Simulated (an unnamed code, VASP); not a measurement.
# Sn2TeS: VASP beside the unnamed code

One calculation is typed for both programs; each brings its own data sets. How far apart do they land? The cell is invented: As first built, before any earlier steps moved the atoms (in the runner's words): it takes the SnS structure with some of its atoms replaced by other elements, volume scaled by an estimate. It may not be a known or stable phase. The cell is taken from a series of VASP runs on this material, whose earlier steps may have relaxed, scaled or displaced it; both programs get it as it stands. Valence electrons are named where the data sets of a main pair hold unlike numbers.

Calculated with the unnamed code; plane waves, with VASP 6.6.1 beside it; single point at PBEsol with D3(BJ) and band structure at PBEsol with D3(BJ), spin-orbit coupling.

## 1. Set-up

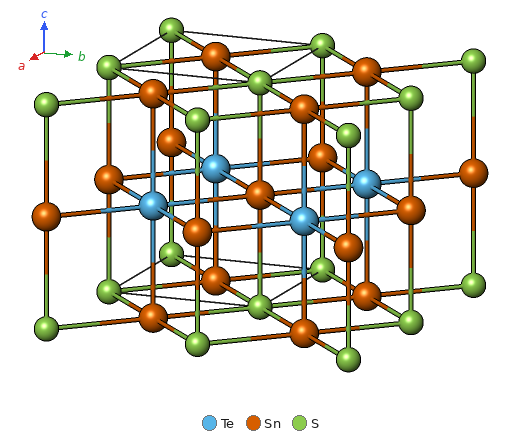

The cell as given, slightly off an axis (tellurium blue, tin orange, sulfur green). 2×2×1 cells are drawn. Some periodic images of atoms are drawn too.

## 2. The unnamed code: single point, PBEsol with D3(BJ)

The unnamed code runs on its default PAW (the set named soft_2) files.

A single point gives forces, pressure and levels at one fixed geometry, so differences don't come from the geometry; what else differs is listed under the comparison.

The input, input.yaml:

```yaml
crystal:
  lattice:
    - [4.2211749133, 0.0, 0.0]
    - [0.0, 4.2211749133, 0.0]
    - [0.0, 0.0, 5.9736767881]
  atoms:
    - { symbol: Te, position: [0.5, 0.5, 0.5] }
    - { symbol: Sn, position: [0.5, 0.5, 0.0] }
    - { symbol: Sn, position: [0.0, 0.0, 0.5] }
    - { symbol: S, position: [0.0, 0.0, 0.0] }
hamiltonian:
  xc: pbesol
  pseudopotentials: { kind: paw }
  dispersion: d3bj
kpoints:
  mp_grid: { grid: [5, 5, 4] }
scf:
  occupations: { method: gaussian, width: 0.05 }
  n_extra_bands: 5
output:
  forces: true
  stress: true
  eigenvalues: true
```

On the command line:

```bash
dft run input.yaml --threads 2 --pin off --max-ram 4608MiB --backend cpu --events-out ev --progress --plain --runs-dir out
```

Numbers of over 12 decimals in the logs are rounded to 6 here.

The program printed:

```text
scf.n_extra_bands = 5 over 25 filled bands (N_el = 50.0): the run solves 30 bands
Engine: dft, aarch64-unknown-linux-gnu
Pseudopotentials: kind: paw
Pseudopotential: Te, paw, valence charge 16, recommended cutoff 420 eV (normal), Te.paw
Pseudopotential: Sn, paw, valence charge 14, recommended cutoff 420 eV (normal), Sn.paw
Pseudopotential: S, paw, valence charge 6, recommended cutoff 420 eV (normal), S.paw
Functional definition: PBEsol
  exchange = pbesol_x
  correlation = pbesol_c
Crystal: 4 atoms, lattice volume = 106.441 Å³
Basis set: ecut = 420 eV, 2071 PW (Γ), exchange–correlation on 60×60×80 points (8 copies of the dense FFT grid, shifted against one another)
Bands: 30, of which v1, the nominal top of the filled ones, is band 25 counted from 1 (24 counted from 0)
Symmetry: 16 space group operations
Space group: P4/mmm (ITA 123), of the structure as read, at distance tolerance 4.7e-5 Å
k-points: 18 of 100
Non-local potential: Te, projectors of the file, l = 0: 2, l = 1: 2, l = 2: 2, l = 3: 2
Non-local potential: Sn, projectors of the file, l = 0: 2, l = 1: 2, l = 2: 2, l = 3: 2
Non-local potential: S, projectors of the file, l = 0: 2, l = 1: 2, l = 2: 2
PAW form: soft (Blöchl's): semilocal exchange-correlation on the pseudo side does not see the compensation charge
PAW frozen core: Te, regenerated for the run's functional, and the local potential with it (the file was generated under x = pbe(κ = 0.804, μ = 0.219515), c = pbe(β = 0.066725))
PAW frozen core: Sn, regenerated for the run's functional, and the local potential with it (the file was generated under x = pbe(κ = 0.804, μ = 0.219515), c = pbe(β = 0.066725))
PAW frozen core: S, regenerated for the run's functional, and the local potential with it (the file was generated under x = pbe(κ = 0.804, μ = 0.219515), c = pbe(β = 0.066725))
PAW one-centre angular grid: Te, 590 points (default); XC on 64 Gauss nodes
PAW one-centre angular grid: Sn, 590 points (default); XC on 64 Gauss nodes
PAW one-centre angular grid: S, 110 points (default); XC on 64 Gauss nodes
Initial density: superposition of atomic densities (neutral atoms: chi_scale 0, normalization atom), corrected by the library's trained network
Initial wavefunctions: pseudopotential atomic-orbital guess
Functional: x = pbesol(κ = 0.804, μ = 0.123457), c = pbesol(β = 0.046)
SCF iter   1: F=—  HF=-19688.455957 eV  |F-HF|=—  |Δ(HF+E_count)|=         —  Δρ=4.60e-3  dr2=4.80e-2  ethr=1.77e-3  ⟨swp⟩=7.7  Hψ=2503  notcnv=0
preconditioner: auto → Resta (q_TF=auto, 2.405 Å⁻¹)  ε∞=3.0  [insulator: Δε(μ)=0.131 eV  Ē_g=16.170 eV  σ=0.050 eV  W_gap=0.93  n_scr=28 (ndim 8)  ℏωp=22.8 eV  f_vac=0.000  D(μ)=0.51/eV (n_scr^D=0)  ε∞_Penn≈3.0]
SCF iter   2: F=—  HF=-19688.443850 eV  |F-HF|=—  |Δ(HF+E_count)|=   1.21e-2  Δρ=2.34e-3  dr2=1.28e-2  ethr=9.59e-5  ⟨swp⟩=1.9  Hψ=730  notcnv=0  defer=9
SCF iter   3: F=—  HF=-19688.440828 eV  |F-HF|=—  |Δ(HF+E_count)|=   3.02e-3  Δρ=5.03e-4  dr2=2.34e-4  ethr=2.57e-5  ⟨swp⟩=2.7  Hψ=910  notcnv=0  defer=9
SCF iter   4: F=—  HF=-19688.440673 eV  |F-HF|=—  |Δ(HF+E_count)|=   1.55e-4  Δρ=1.64e-4  dr2=3.77e-5  ethr=4.68e-7  ⟨swp⟩=2.0  Hψ=973  notcnv=0  defer=9
SCF iter   5: F=—  HF=-19688.440719 eV  |F-HF|=—  |Δ(HF+E_count)|=   4.63e-5  Δρ=3.46e-5  dr2=1.47e-6  ethr=7.54e-8  ⟨swp⟩=2.1  Hψ=969  notcnv=0  defer=9
SCF iter   6: F=-19688.440719 eV  HF=-19688.440719 eV  |F-HF|=6.86e-9  |Δ(HF+E_count)|=   3.35e-7  Δρ=5.01e-6  dr2=2.39e-8  ethr=2.00e-10  ⟨swp⟩=8.8  Hψ=3075  notcnv=0
SCF 1 converged in 6 iterations: F = -19688.440719 eV  dr2 = 2.39e-8
  greatest PAW one-centre occupation: 0.998 electrons in one spin orbital (limit 2), on the Te atom at site 0 (counted from 0), in its partial waves of l = 2
SCF converged after 6 iterations
Free energy (F): -19688.440719 eV
Harris-Foulkes:  -19688.440719 eV  (|F-HF|=6.86e-9)
Internal energy: -19688.439569 eV  (E = F + TS)
E sigma→0 (E₀):  -19688.440144 eV
Entropy (-TS):   -0.001150 eV (-0.287 meV/atom)
Fermi energy:    9.680429 eV
--- Per-component energies (eV) ---
  E_band       = -434.542679
  E_kinetic    = 660.038146
  E_local      = -3285.779951  (includes V_loc(G=0)·N_el)
  E_nonlocal   = -340.814129
  E_hartree    = 2001.894210
  E_xc         = -980.549234
  E_vxc        = -387.982728  (∫ρ·V_xc dr)
  E_paw        = -13292.470246  (= ΣΔE_a)
  E_vpaw       = -1083.795075  (= ΣTr[D̂ρ^β])
  E_aug_tail   = -0.000197  (compensation charges beyond the density's cutoff)
  E_ewald      = -4450.313552
  E_disp       = -1.451061  (pairwise vdW)
  E_core_change = 1.006444  (= ΣΔE_core)
  E_smearing   = -0.001150  (= −TS)
  E_closure    = 0.000000  (closes the sum)
  Σ components = -19688.440719   (vs F -19688.440719, Δ=0.00e0)
--- Forces (eV/Å), atoms counted from 1 ---
  atom   1  Te     0.00000000     0.00000000     0.00000000
  atom   2  Sn     0.00000000     0.00000000     0.00000000
  atom   3  Sn    -0.00000000     0.00000000     0.00000000
  atom   4  S     -0.00000000     0.00000000     0.00000000
  max |Σ_I F_I| component: 7.10e-30 eV/Å
--- Stress (GPa, compression-positive) ---
       -0.016452       0.000000       0.000000
        0.000000      -0.016452       0.000000
        0.000000       0.000000      -0.041361
  P = ⅓ Tr σ = -0.0248 GPa (-0.248 kbar)
--- Band table (eV; the first three rows and the last of 18) ---
  k-point 0: bands = [... 21 lower, 5.7020, 7.2884, 7.2894, 7.2894, 11.9998, 13.5178, 13.6763, 13.6763, ... 1 higher]
  k-point 1: bands = [... 21 lower, 5.8938, 7.0062, 7.0062, 8.5123, 11.6185, 12.2058, 13.5150, 13.5150, ... 1 higher]
  k-point 2: bands = [... 21 lower, 6.4507, 6.4507, 7.5192, 7.9617, 11.6802, 12.1908, 12.5894, 13.3682, ... 1 higher]
  k-point 17: bands = [... 21 lower, 5.1919, 5.5495, 8.3007, 9.2746, 10.7009, 10.9498, 13.0163, 13.2558, ... 1 higher]
```

The job ended after 3.4 s (2 threads of Arm Neoverse N1, shared host; peak memory 0.38 GiB; 6.3 s of CPU time).

In the SCF lines HF is the Harris–Foulkes energy and dr2 the Hartree energy of the density residual, in eV; the loop may stop once dr2 is under the threshold and the program's other checks hold. Hψ counts applications of the Hamiltonian.

The run ends at a pressure of -0.02 GPa.

## 3. VASP: single point, PBEsol with D3(BJ)

The same cell, functional, mesh and smearing now go to VASP, with its own data sets.

Lines of VASP's logs that name or quote its potential files are left out.

The input, INCAR:

```
SYSTEM = Sn2TeS
PREC = Accurate
ENCUT = 400
EDIFF = 1E-06
NELM = 100
ISMEAR = 0
SIGMA = 0.05
LREAL = .FALSE.
ALGO = Normal
GGA = PS
IVDW = 12
NBANDS = 26
LORBIT = 11
LWAVE = .FALSE.
LCHARG = .TRUE.
ISIF = 2
LELF = .TRUE.
LVHAR = .TRUE.
```

The input, POSCAR:

```
Sn2TeS
1.0
    4.2211749133      0.0000000000      0.0000000000
    0.0000000000      4.2211749133      0.0000000000
    0.0000000000      0.0000000000      5.9736767881
Te Sn S
1 2 1
Direct
    0.5000000000      0.5000000000      0.5000000000
    0.5000000000      0.5000000000      0.0000000000
    0.0000000000      0.0000000000      0.5000000000
    0.0000000000      0.0000000000      0.0000000000
```

The input, KPOINTS:

```
Automatic mesh
0
Gamma
5 5 4
0 0 0
```

PAW data sets: Te, Sn_d and S (PBE family, release 64).

On the command line:

```bash
mpirun -np 2 vasp_std
```

The program printed:

```text
[banner, memory and clock lines left out]
running    2 mpi-ranks, on    1 nodes
 distrk:  each k-point on    2 cores,    1 groups
 distr:  one band on    1 cores,    2 groups

 POSCAR found type information on POSCAR TeSnS
 POSCAR found :  3 types and       4 ions
|                                                                             |
|               ----> ADVICE to this user running VASP <----                  |
|                                                                             |
|     You enforced a specific xc type in the INCAR file but a different       |
|     [... a line on the potential file left out ...]
|     I HOPE YOU KNOW WHAT YOU ARE DOING!                                     |
|                                                                             |

 LDA part: xc-table for (Slater+PW92), standard interpolation
 POSCAR, INCAR and KPOINTS ok, starting setup
 FFT: planning ... GRIDC
 FFT: planning ... GRID_SOFT
 FFT: planning ... GRID
 WAVECAR not read
 entering main loop
       N       E                     dE             d eps       ncg     rms          rms(c)
DAV:   1     0.302430426975E+03    0.30243E+03   -0.16908E+04   960   0.164E+03
DAV:   2     0.206776397198E+02   -0.28175E+03   -0.27577E+03   976   0.410E+02
DAV:   3    -0.162264142210E+02   -0.36904E+02   -0.35908E+02  1148   0.142E+02
DAV:   4    -0.177236895031E+02   -0.14973E+01   -0.14849E+01  1100   0.300E+01
DAV:   5    -0.177726266334E+02   -0.48937E-01   -0.48750E-01  1358   0.549E+00    0.880E+00
DAV:   6    -0.174297911110E+02    0.34284E+00   -0.10352E+00  1266   0.615E+00    0.544E+00
DAV:   7    -0.174316266730E+02   -0.18356E-02   -0.20996E-01  1054   0.220E+00    0.202E+00
DAV:   8    -0.174292416987E+02    0.23850E-02   -0.19304E-02  1168   0.888E-01    0.240E-01
DAV:   9    -0.174290844523E+02    0.15725E-03   -0.28229E-03  1216   0.285E-01    0.135E-01
DAV:  10    -0.174291640254E+02   -0.79573E-04   -0.48153E-04  1128   0.118E-01    0.754E-02
DAV:  11    -0.174291777288E+02   -0.13703E-04   -0.81020E-05   978   0.462E-02    0.251E-02
DAV:  12    -0.174291773024E+02    0.42641E-06   -0.18620E-05   976   0.259E-02    0.103E-02
DAV:  13    -0.174291772825E+02    0.19956E-07   -0.25358E-06   820   0.127E-02
   1 F= -.18879811E+02 E0= -.18879188E+02  d E =-.124710E-02
```

From OUTCAR (step 3):

```text
ion  position               nearest neighbor table
   1  0.500  0.500  0.500-   3 2.98   3 2.98   3 2.98   3 2.98   2 2.99   2 2.99
   2  0.500  0.500  0.000-   4 2.98   4 2.98   4 2.98   4 2.98   1 2.99   1 2.99
   3  0.000  0.000  0.500-   1 2.98   1 2.98   1 2.98   1 2.98   4 2.99   4 2.99
   4  0.000  0.000  0.000-   2 2.98   2 2.98   2 2.98   2 2.98   3 2.99   3 2.99

  LATTYP: Found a simple tetragonal cell.
 ALAT       =     4.2211749133
 C/A-ratio  =     1.4151692149

 Subroutine GETGRP returns: Found 16 space group operations
 (whereof 16 operations were pure point group operations)

The static configuration has the point symmetry D_4h.

 Found     18 irreducible k-points:

   k-points           NKPTS =     18   k-points in BZ     NKDIM =     18   number of bands    NBANDS=     26

   dimension x,y,z NGX =    28 NGY =   28 NGZ =   40
   dimension x,y,z NGXF=    56 NGYF=   56 NGZF=   80

   ENCUT  =  400.0 eV  29.40 Ry    5.42 a.u.   6.88  6.88  9.74*2*pi/ulx,y,z

   NELECT =      40.0000    total number of electrons

 k-points in reciprocal lattice and weights: Automatic mesh
   0.00000000  0.00000000  0.00000000       0.010
   0.20000000  0.00000000  0.00000000       0.040
   0.40000000  0.00000000  0.00000000       0.040
   0.20000000  0.20000000  0.00000000       0.040
   0.40000000  0.20000000  0.00000000       0.080
   0.40000000  0.40000000  0.00000000       0.040
   0.00000000  0.00000000  0.25000000       0.020
   0.20000000  0.00000000  0.25000000       0.080
   0.40000000  0.00000000  0.25000000       0.080
[...]
0.40000000  0.20000000  0.50000000       0.080
   0.40000000  0.40000000  0.50000000       0.040

 average (electrostatic) potential at core
       1 -87.4455       2 -99.9945       3 -99.8574       4 -84.6687

 E-fermi :   7.1405

 k-point     1 :       0.0000    0.0000    0.0000
  band No.  band energies     occupation
    ...
     16       3.1589      2.00000
     17       3.1589      2.00000
     18       4.7468      2.00000
     19       4.7481      2.00000
     20       4.7481      2.00000
     21       9.4540      0.00000
     22      10.9739      0.00000
     23      11.1326      0.00000
     24      11.1326      0.00000
     25      12.4395      0.00000
    ...

 k-point     2 :       0.2000    0.0000    0.0000
  band No.  band energies     occupation
    ...
     16       3.4945      2.00000
     17       4.1074      2.00000
     18       4.3589      2.00000
     19       4.9756      2.00000
     20       5.9158      2.00000
     21       9.5379      0.00000
     22       9.7103      0.00000
     23      10.3659      0.00000
     24      10.5785      0.00000
     25      11.1923      0.00000
    ...

 k-point     3 :       0.4000    0.0000    0.0000
  band No.  band energies     occupation
    ...
     16       3.3745      2.00000
     17       4.3589      2.00000
     18       5.2339      2.00000
     19       5.4723      2.00000
     20       7.0439      1.99370
     21       7.9008      0.00000
     22       8.2920      0.00000
     23       9.3277      0.00000
     24       9.3416      0.00000
     25      10.3182      0.00000
    ...

 Edisp (eV)   -1.45063

  Total      -0.00249    -0.00249    -0.01687     0.00000     0.00000     0.00000
  in kB      -0.03743    -0.03743    -0.25394     0.00000     0.00000     0.00000
  external pressure =       -0.11 kB  Pullay stress =        0.00 kB

  energy-cutoff  :      400.00
  volume of cell :      106.44
      direct lattice vectors                 reciprocal lattice vectors
     4.221174913  0.000000000  0.000000000     0.236900868  0.000000000  0.000000000
     0.000000000  4.221174913  0.000000000     0.000000000  0.236900868  0.000000000
     0.000000000  0.000000000  5.973676788     0.000000000  0.000000000  0.167401089

 POSITION                                       TOTAL-FORCE (eV/Angst)
 -----------------------------------------------------------------------------------
      2.11059      2.11059      2.98684         0.000000      0.000000      0.000000
      2.11059      2.11059      0.00000         0.000000      0.000000      0.000000
      0.00000      0.00000      2.98684         0.000000      0.000000      0.000000
      0.00000      0.00000      0.00000         0.000000      0.000000      0.000000
 -----------------------------------------------------------------------------------
    total drift:                                0.000000      0.000000      0.000000

  FREE ENERGIE OF THE ION-ELECTRON SYSTEM (eV)
  ---------------------------------------------------
  free  energy   TOTEN  =       -18.8798112304 eV

  energy  without entropy=      -18.8785641320  energy(sigma->0) =      -18.87918768

 total charge
# of ion       s       p       d       tot
------------------------------------------
    1        1.390   2.006   0.051   3.448
    2        1.371   0.696   9.995  12.061
    3        1.362   0.795  10.007  12.164
    4        1.360   2.244   0.000   3.604
--------------------------------------------------
tot          5.483   5.741  20.053  31.277

[... 3 further parts left out ...]
```

The gap is read on the k-mesh alone, so it is an upper bound where the band edges lie off the mesh. The gap is under twice the smearing width, so the edge states are partly filled and the run can't tell a small gap from a semimetal. The PAW data sets were made with PBE, which is usual practice but a small mismatch for other functionals.

## 4. Comparison

Known differences besides the potentials themselves: the data sets hold 50 valence electrons in the unnamed code (on its default PAW (the set named soft_2) files) and 40 in VASP; the cutoff is 420 eV in the unnamed code and 400 eV in VASP; the unnamed code makes its cores anew for this functional, VASP keeps those of its PBE data sets; VASP leaves aspherical gradient terms in its spheres out (LASPH is not set), the unnamed code keeps them. Total energies have different zeros and are not compared.

Both answers:

```
              quantity  unnamed  VASP  difference
        pressure (GPa)   -0.02  -0.01       -0.01
gap on the k mesh (eV)   0.101  0.097      +0.004
```

A gap on the mesh is an upper bound, since the band edges may lie between its points. The unnamed code's pressure holds a Pulay correction of 0.03 GPa; VASP's holds none.

[end of part 1 of 2]

[Lines on the potential files, build, host, timing and source positions are cut from VASP's logs without a mark.]

[Logs are printed without paths, hosts, clocks, repeated set-up lines and the standing remarks that a program may print on its own settings, such as how far it seeks lower states.]

[Hosts, paths, dates, database ids (printed as entryN), source tags and the programs' standing remarks are cut or masked in the printed files.]
